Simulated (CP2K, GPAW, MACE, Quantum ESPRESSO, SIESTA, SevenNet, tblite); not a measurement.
## Atom list for Hcp Mg, size series (64 atoms)

The starting structure: Hcp Mg (a = 3.209 Å, c = 5.211 Å), 4 x 4 x 2 conventional cells; every coordinate displaced by a Gaussian of 0.05 Å. Then every atom was moved at random, 0.03 Å r.m.s. a Cartesian component.

This is the built cell with every atom moved at random. Method: Kohn-Sham DFT, PBE, PseudoDojo 0.4.1 norm-conserving pseudopotentials (converted to PSML), numerical atomic orbitals (TZP), diagonalisation; shift 0.01 Ry; mesh 500 Ry; levels smeared at 580 K; far from plane-wave PBE on this cell, through basis, grid or potentials (SIESTA 5.4.2); Γ point.

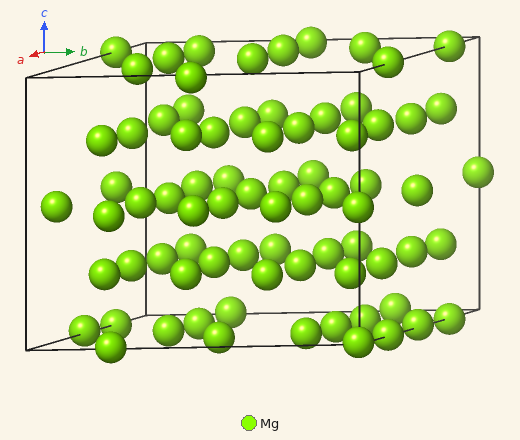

The structure (magnesium green). Some periodic images of atoms are drawn too.

Cell vectors (Å):

```
12.836 0.000 0.000
-6.418 11.116 0.000
0.000 0.000 10.422
```

Positions in Å, forces in eV/Å, q the Hirshfeld charge in e:

```csv
atom,x,y,z,q,fx,fy,fz
Mg1,6.370,11.057,0.078,0.00,0.179,0.024,-0.501
Mg2,-0.055,1.802,2.589,0.00,0.020,0.083,0.004
Mg3,6.431,11.067,5.244,0.00,0.092,0.080,-0.148
Mg4,0.074,1.753,7.920,0.00,-0.361,0.180,-0.349
Mg5,11.167,2.812,0.055,0.00,0.215,-0.271,-0.318
Mg6,-1.614,4.639,2.538,0.00,0.077,0.061,0.064
Mg7,-1.578,2.765,5.084,0.00,0.091,0.008,0.358
Mg8,-1.553,4.547,7.662,0.00,-0.147,-0.030,0.382
Mg9,9.644,5.494,10.320,0.00,0.122,0.082,0.442
Mg10,-3.307,7.312,2.596,0.00,0.408,0.350,0.145
Mg11,-3.195,5.589,5.227,0.00,0.085,-0.020,-0.046
Mg12,-3.183,7.339,7.893,0.00,-0.045,0.294,-0.365
Mg13,-4.717,8.341,0.099,0.00,-0.440,-0.149,-0.577
Mg14,-4.815,10.154,2.625,0.00,0.108,0.011,0.210
Mg15,7.974,8.303,5.317,0.00,0.264,0.181,-0.417
Mg16,-4.748,10.192,7.818,0.00,-0.143,-0.165,0.171
Mg17,-3.247,11.103,10.392,0.00,0.168,0.055,0.126
Mg18,3.121,1.845,2.563,0.00,0.169,-0.214,-0.045
Mg19,3.315,0.057,5.251,0.00,-0.373,-0.247,-0.060
Mg20,3.188,1.939,7.879,-0.01,0.127,-0.328,-0.284
Mg21,1.553,2.751,10.383,0.00,0.089,0.187,0.300
Mg22,1.630,4.572,2.654,0.00,-0.299,0.186,-0.337
Mg23,1.543,2.660,5.198,0.00,0.059,0.294,0.205
Mg24,1.572,4.618,7.734,0.00,0.067,-0.108,0.131
Mg25,0.022,5.587,10.356,0.00,0.022,-0.226,0.268
Mg26,0.004,7.414,2.657,0.00,-0.095,-0.055,-0.362
Mg27,-0.049,5.592,5.147,0.00,0.173,-0.285,0.093
Mg28,-0.014,7.281,7.830,0.00,0.050,0.456,-0.220
Mg29,-1.651,8.275,10.395,0.00,0.312,0.220,0.275
Mg30,-1.575,10.203,2.681,0.00,-0.247,-0.058,-0.364
Mg31,-1.570,8.336,5.158,0.00,-0.220,-0.039,0.339
Mg32,-1.566,10.185,7.766,0.01,0.045,-0.107,0.272
Mg33,0.066,11.083,0.093,0.00,-0.318,0.094,-0.517
Mg34,6.429,1.848,2.644,0.00,-0.036,0.073,-0.060
Mg35,0.040,11.040,5.221,0.00,0.234,0.268,-0.034
Mg36,6.414,1.880,7.711,0.00,0.017,-0.102,0.311
Mg37,4.789,2.736,0.027,0.00,0.119,0.011,-0.122
Mg38,4.745,4.571,2.712,0.00,0.317,0.315,-0.535
Mg39,4.761,2.753,5.090,0.00,0.246,-0.054,0.470
Mg40,4.775,4.567,7.675,0.00,0.199,0.262,0.393
Mg41,3.211,5.554,10.362,0.00,0.002,-0.112,0.043
Mg42,3.176,7.479,2.543,0.00,0.138,-0.403,0.514
Mg43,3.191,5.483,5.201,0.00,0.000,0.289,0.008
Mg44,3.141,7.408,7.793,-0.01,0.300,-0.246,0.272
Mg45,1.619,8.335,0.072,-0.01,-0.259,-0.180,-0.414
Mg46,1.557,10.176,2.556,0.00,0.284,0.095,0.428
Mg47,1.674,8.282,5.192,0.00,-0.164,0.172,0.077
Mg48,1.738,10.098,7.861,0.00,-0.539,0.251,-0.089
Mg49,3.182,11.051,0.028,0.00,0.207,0.269,-0.182
Mg50,9.522,1.933,2.641,0.00,0.249,-0.354,-0.213
Mg51,9.696,0.050,5.172,0.00,-0.193,-0.160,-0.097
Mg52,9.634,1.868,7.763,0.00,0.133,-0.154,0.208
Mg53,8.075,2.711,10.376,-0.01,-0.270,0.068,0.081
Mg54,8.026,4.673,2.601,0.00,-0.145,-0.313,-0.007
Mg55,8.129,2.870,5.272,0.01,-0.416,-0.145,-0.127
Mg56,8.074,4.704,7.916,0.00,-0.197,-0.379,-0.463
Mg57,6.477,5.430,0.050,0.00,-0.309,0.228,-0.213
Mg58,6.397,7.355,2.516,0.00,-0.095,0.032,0.637
Mg59,6.520,5.603,5.203,0.00,-0.425,-0.175,-0.051
Mg60,6.375,7.374,7.793,0.01,-0.007,0.112,0.588
Mg61,4.763,8.319,0.142,0.00,0.280,-0.149,-1.026
Mg62,4.881,10.162,2.523,0.00,-0.335,0.113,0.730
Mg63,4.804,8.387,5.264,0.00,0.027,-0.313,-0.480
Mg64,4.775,10.191,7.784,0.00,0.294,-0.041,0.440
```

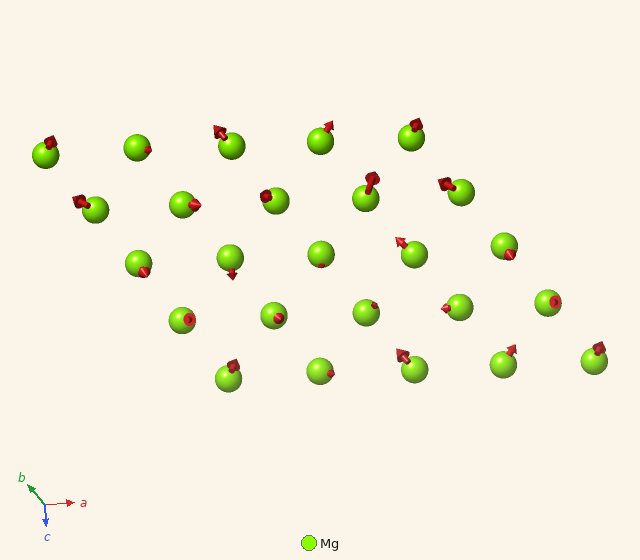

The forces as arrows, the longest 1.07 eV/Å. Drawn is a slice 4 Å thick, seen at a slant to the ab plane.

Only the Γ point is sampled, in a cell whose shortest periodic width is 10 Å.

The r.m.s. force component is 0.266 eV/Å; the longest force, 1.07 eV/Å, acts on Mg61.

Run time: 97 s on 2 MPI ranks of Arm Neoverse V2, shared host (SIESTA, single point, PBE, Mg, 64 atoms, k-mesh 1×1×1, basis TZP).

[Logs are printed without paths, hosts, clocks, repeated set-up lines and the standing remarks that a program may print on its own settings, such as how far it seeks lower states.]

[Hosts, paths, dates, database ids (printed as entryN), source tags and the programs' standing remarks are cut or masked in the printed files.]

[This study's Quantum ESPRESSO runs used version 7.5.]
